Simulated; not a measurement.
# Where in k electrons pass: Σ5(310) grain boundary in bcc W with C (interstitial)

Electrons pass Σ5(310) grain boundary in bcc W with C (interstitial) along the stacking direction (PBE). Each point is one wave vector in the plane, which is kept on the way through; one spin is counted, at the Fermi level. The mesh has 20 × 20 points. Spin–orbit coupling is left out. The cell repeats in the plane, so there is one such atom to every 16 Å².

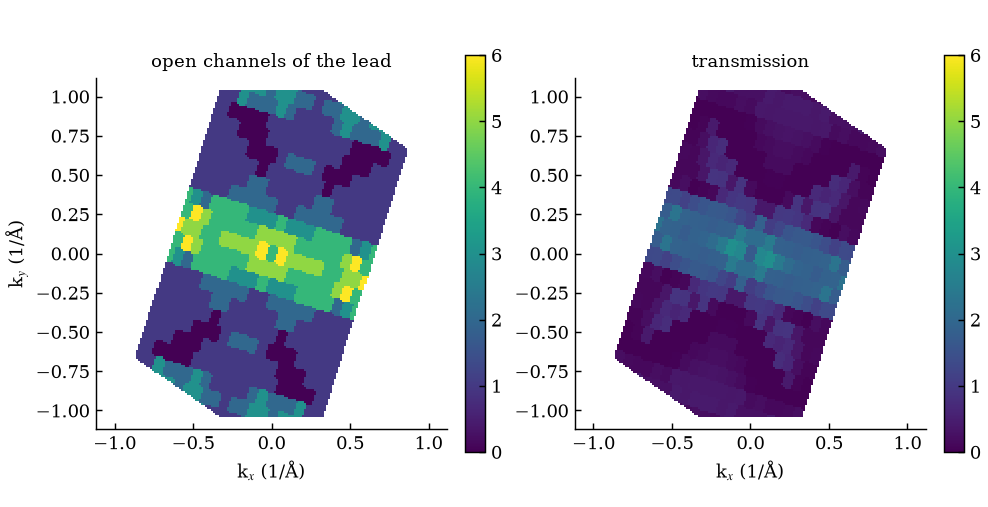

Averaged over the zone the lead offers 1.91 channels a cell and 0.64 passes, 33 %. Over 11 % of the zone the lead has no channel at this energy, so nothing can pass there.

Unless a measurement is named, the values are calculated.

Measured cost: 19 min on 4 threads of Arm Neoverse V1, shared host (SCF and transmission, PBE, W43C, 44 atoms, k-mesh 8×8×1, cutoff 420 eV).
